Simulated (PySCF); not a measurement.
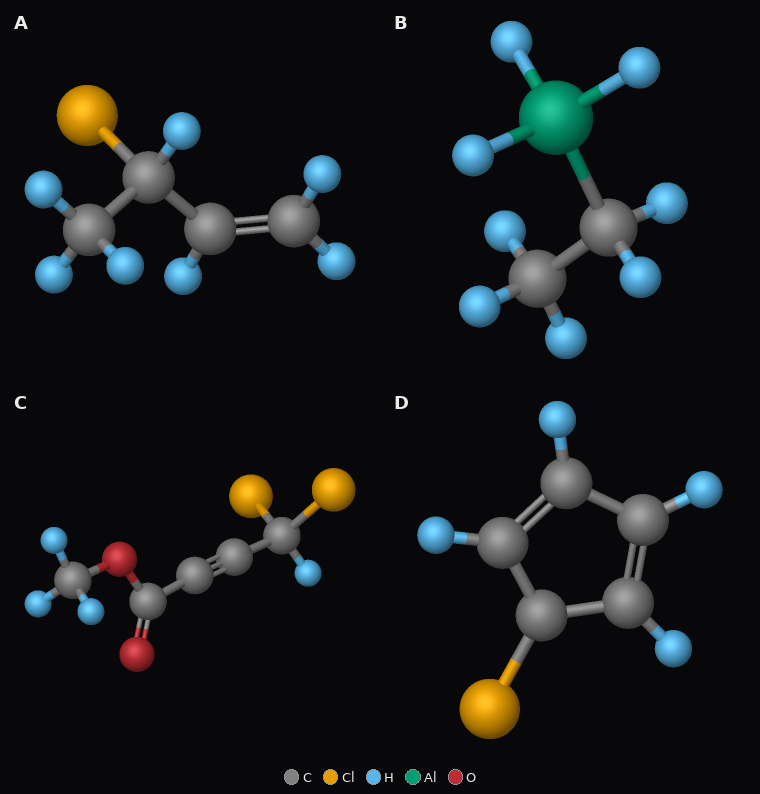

Figure drawn from computed geometries.

```xyz
10
charge -1, multiplicity 1
Cl    3.9874   -0.2348    0.8485
C     2.2702    0.0642    0.5873
C     1.2733   -0.9263    0.5894
C     0.0514   -0.2592    0.3434
C     0.3136    1.1186    0.1948
C     1.7034    1.3277    0.3467
H     1.4310   -1.9943    0.7513
H    -0.9309   -0.7373    0.2798
H    -0.4286    1.8978   -0.0041
H     2.2463    2.2731    0.2919
```

> Which picture belongs to the input above?

D. The file holds C5H4Cl(-), `Cl[c-]1cccc1`.

Cost: 4 timed runs behind this (inputs of 10 to 13 atoms) needed 19 to 97 s of wall time each, on one thread (processor not recorded).
